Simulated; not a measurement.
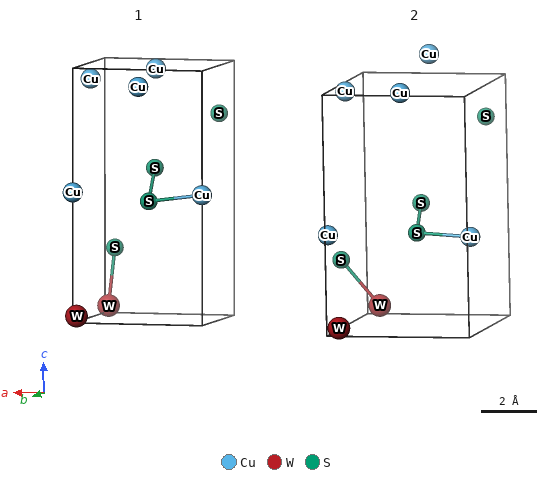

Two geometries of crystalline Cu₄WS₄ (a generated structure, set up in P1) (coarse preliminary run), drawn at one scale. One is the start of a relaxation, the other its converged end. A ball-and-stick model of the cell of the calculation, seen from a free direction.

These are results of DFT PBE, scalar-relativistic, plane waves, PAW, not measurements. Set-up: plane-wave cutoff 420 eV; k-point mesh 4 × 4 × 2; occupations gaussian; smearing width 0.1 eV; no spin polarisation; cell and atoms relaxed; force threshold 0.04 eV/Å; at most 70 steps.

Q: Which one is relaxed?

A: Structure 2 is the relaxed one. The largest move relative to the cell is that of an S atom, 1.53 Å roughly along [2 1 0]. By element the largest moves are S 1.53 Å, Cu 1.37 Å, W 0.55 Å. The drawn cell changes as follows: a 4.887 → 5.407 Å (+10.6 %), b 4.898 → 5.087 Å (+3.9 %), c 9.430 → 8.904 Å (−5.6 %), α 89.9° → 100.2°, β 87.7° → 88.5°, γ 63.5° → 59.5°; the volume changes by +1.9 %. Near-neighbour distances that change, for instance: Cu–S 4.676 → 2.391 Å, Cu–S 4.038 → 2.316 Å, Cu–S 3.756 → 2.300 Å, Cu–S 2.768 → 3.912 Å. New near contacts form, among them: Cu–S (3.76 → 2.30 Å), Cu–S (4.04 → 2.32 Å), Cu–S (4.68 → 2.39 Å). Near contacts open, among them: Cu–S (2.77 → 3.91 Å). Bond angles that change, for instance: Cu–S–W 164.5° → 101.2°, W–Cu–S 163.5° → 137.6°, W–Cu–W 139.8° → 165.3°. The space group stays P1 (No. 1). After 25 accepted moves (32 points after the start) the energy has fallen by 107 meV per atom. Largest force component: 0.27 eV/Å at the start, 0.037 eV/Å at the end. Pressure: 0.07 GPa at the start and 0.05 GPa at the end. The line search rejected the trial steps at points 7, 11, 16, 24, 28, 30 of the run, counted from 0. The SCF was repeated once at an unchanged geometry on a basis and grid sized afresh for the cell, which shifted the energy by 1.4 meV per atom at most.

The PBE cell relaxation behind this (9 atoms in its input) took 7.9 min on one thread of Intel Xeon 6975P-C (Granite Rapids), with a peak memory of 0.57 GiB. Launch command: `dft run input.yaml --threads 1 --pin off --max-ram 2560MiB --backend cpu --events-out ev --progress --plain --runs-dir out`. The host was shared, and the program was a development build.
